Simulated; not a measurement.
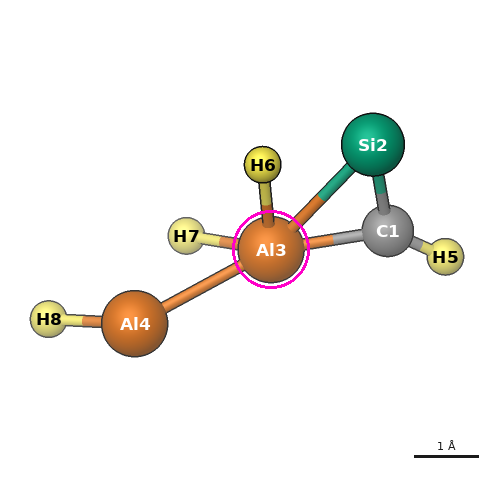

Orthographic view. Distant atoms are faded towards the background colour. Computed geometry: PBE-D4/def2-SVP optimisation. No frequency run is at hand to confirm it as a minimum.

> Name the neighbours of the circled atom.

The circled atom is Al3; it is bonded to C1, Si2, Al4, H6, H7.

> Of C1 and Si2, which is nearer the viewer?

Si2; the bond to C1 points away from the viewer, so it looks shorter than its 1.78 Å.

> Which two atoms are farthest apart in space?

H5 and H8, 6.36 Å.

The calculation behind this (8 atoms in its input) took 19 s (wall time) on 2 threads of AMD EPYC 7R13. The host was shared, so the time is rough. The program was a development build.
